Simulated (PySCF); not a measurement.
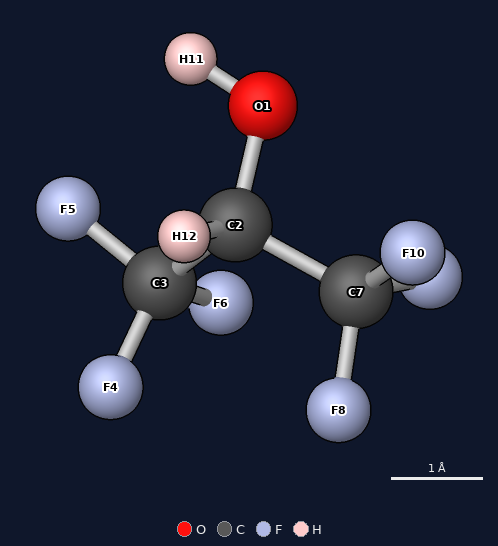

Figure 1. The input geometry (ball-and-stick view, seen at a tilt; atoms are numbered from 1 in the order of the input).

# NMR shielding calculation, with input and output: C3H2F6O

The run: NMR shielding calculation of C3H2F6O (1,1,1,3,3,3-hexafluoro-2-propanol), SMILES OC(C(F)(F)F)C(F)(F)F. Method and program: GIAO PBE0/3-21G NMR shielding, non-relativistic, gas phase (PySCF 2.14.0).

Some settings of this run were made unusual or wrong on purpose. The geometry comes from this level: GFN2-xTB. Figures and captions count atoms from 1; the log counts them from 0 in places.

### The input
```
{"job": {"kind": "nmr", "xc": "PBE0", "basis": "3-21G", "pop": true, "scf": {"guess": "1e", "max_cycle": 89}}, "charge": 0, "multiplicity": 1}
O     -0.398492     1.473284    -0.624531
C     -0.078134     0.433557     0.234409
C     -1.011582    -0.782923     0.039334
F     -0.906817    -1.653407     1.043079
F     -2.284541    -0.351778     0.025917
F     -0.808122    -1.437760    -1.096473
C      1.387848     0.052576    -0.051873
F      1.751203    -1.023895     0.653490
F      1.609859    -0.211264    -1.331621
F      2.201545     1.044794     0.306174
H     -1.323384     1.738595    -0.524315
H     -0.138186     0.717535     1.300384
```

The first line tells a small driver script what to run in PySCF; the rest is the geometry in Å.

Launch command:
```bash
OMP_NUM_THREADS=1 python <driver script> task.json out
```

### Output
```
final grid: 125200 points
cycle   1  E = -639.7152683049  dE =  5.835e+01  |g| = 1.614e+01  |ddm| = 6.344e+01
cycle   2  E = -622.7680578379  dE =  1.695e+01  |g| = 1.501e+01  |ddm| = 6.323e+01
cycle   3  E = -753.3380079853  dE = -1.306e+02  |g| = 1.134e+01  |ddm| = 2.316e+01
cycle   4  E = -781.8483299613  dE = -2.851e+01  |g| = 4.017e+00  |ddm| = 1.644e+01
cycle   5  E = -783.7962385292  dE = -1.948e+00  |g| = 2.503e+00  |ddm| = 4.986e+00
cycle   6  E = -784.6886174378  dE = -8.924e-01  |g| = 5.789e-01  |ddm| = 2.533e+00
cycle   7  E = -784.7323277537  dE = -4.371e-02  |g| = 1.439e-01  |ddm| = 4.580e-01
cycle   8  E = -784.7352867347  dE = -2.959e-03  |g| = 7.067e-02  |ddm| = 1.708e-01
cycle   9  E = -784.7360484476  dE = -7.617e-04  |g| = 1.270e-02  |ddm| = 6.031e-02
cycle  10  E = -784.7360756090  dE = -2.716e-05  |g| = 6.369e-03  |ddm| = 1.784e-02
cycle  11  E = -784.7360820427  dE = -6.434e-06  |g| = 7.377e-04  |ddm| = 5.572e-03
cycle  12  E = -784.7360821279  dE = -8.512e-08  |g| = 2.618e-04  |ddm| = 7.373e-04
cycle  13  E = -784.7360821414  dE = -1.354e-08  |g| = 3.811e-05  |ddm| = 2.374e-04
cycle  14  E = -784.7360821416  dE = -1.701e-10  |g| = 2.336e-05  |ddm| = 5.340e-05
converged SCF energy = -784.7360821416

GIAO shielding tensors (ppm)
atom      isotropic    diamagn.    paramagn.     s11        s22        s33       span
  0 O      328.730     384.897     -56.167    295.186    310.262    380.743     85.558
  1 C      136.408     244.408    -108.000    124.910    136.550    147.764     22.854
  2 C       86.607     241.084    -154.477     80.119     88.307     91.395     11.277
  3 F      301.940     471.624    -169.684    245.518    308.987    351.314    105.796
  4 F      315.104     470.735    -155.630    252.962    319.846    372.505    119.544
  5 F      310.335     471.437    -161.103    259.701    317.546    353.757     94.057
  6 C       86.734     238.443    -151.709     79.460     89.017     91.724     12.264
  7 F      303.190     471.458    -168.268    251.350    303.832    354.387    103.037
  8 F      307.031     470.727    -163.696    257.232    314.085    349.776     92.544
  9 F      301.692     469.549    -167.857    247.104    299.809    358.163    111.059
 10 H       32.191      29.886       2.305     22.431     29.565     44.578     22.147
 11 H       28.879      29.024      -0.145     26.584     27.739     32.313      5.730
```

### Outcome

| quantity | value |
| --- | --- |
| outcome | converged |
| total energy | −784.736082 hartree |
| HOMO | −8.71 eV |
| LUMO | 1.73 eV |
| dipole moment | 2.66 D |
| isotropic shielding, O | 328.7 ppm |
| isotropic shielding, C | 86.6 to 136.4 ppm |
| isotropic shielding, F | 301.7 to 315.1 ppm |
| isotropic shielding, H | 28.9 to 32.2 ppm |
| hardware | 1 CPU thread, shared host |
| wall time | 8.1 s |
| peak memory | 0.57 GiB |

### Diagnosis

Some settings of this run were drawn to be unusual or wrong. It converged; results that depend on the unusual settings are not reference values.

Hardware: one thread of Arm Neoverse V2. The machine was shared with other jobs.
